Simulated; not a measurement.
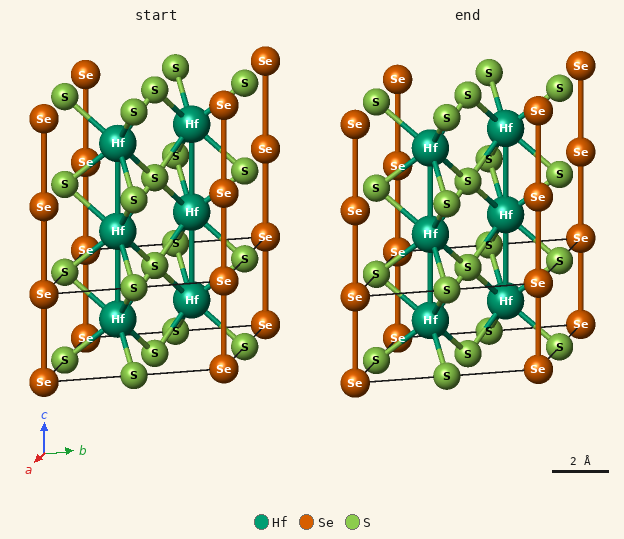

The structure of crystalline Hf2SeS3 (a generated structure, set up in P6/mmm) (coarse preliminary run) before (left) and after (right) a relaxation, at one scale.

The picture is a ball-and-stick view of the cell of the calculation, repeated 1 × 1 × 3 with one cell outlined, seen slightly off an axis.

These are results of an electronic-structure code, DFT PBE, scalar-relativistic, plane waves, PAW, not measurements. Settings: plane-wave cutoff 420 eV; k-point mesh 3 × 3 × 6; occupations gaussian; smearing width 0.1 eV; no spin polarisation; cell and atoms relaxed; force threshold 0.04 eV/Å; at most 70 steps.

**Describe what moved and what it gained.**

No atom moves by more than 0.005 Å relative to the cell. Cell: a = b 6.803 → 6.925 Å (+1.8 %), c 3.267 → 3.206 Å (−1.9 %). Volume +1.7 %. Among the contacts that change: Se–Se 3.267 → 3.206 Å, Hf–Hf 3.267 → 3.206 Å, Hf–S 2.555 → 2.563 Å. Bond angles that change, for instance: Hf–S–Hf 100.5° → 102.5°, Hf–S–Hf 79.5° → 77.5°. The space group stays P6/mmm (No. 191). After 3 accepted moves (4 points after the start) the energy has fallen by 4.2 meV per atom. All forces vanish by symmetry, so only the cell relaxes. The pressure goes from 0.53 to 0.02 GPa. At 1 point the geometry stayed and the basis and grid were re-selected for the new cell (energy shift of less than 0.05 meV per atom at most each time).

The PBE cell relaxation behind this (6 atoms in its input) took 24 s of wall time on one thread of AMD EPYC 7R43 (Zen 3), with a peak memory of 0.51 GiB. Launch command: `dft run input.yaml --threads 1 --pin off --max-ram 2560MiB --backend cpu --events-out ev --progress --plain --runs-dir out`. The host was shared, so the time is rough. The program was a development build.
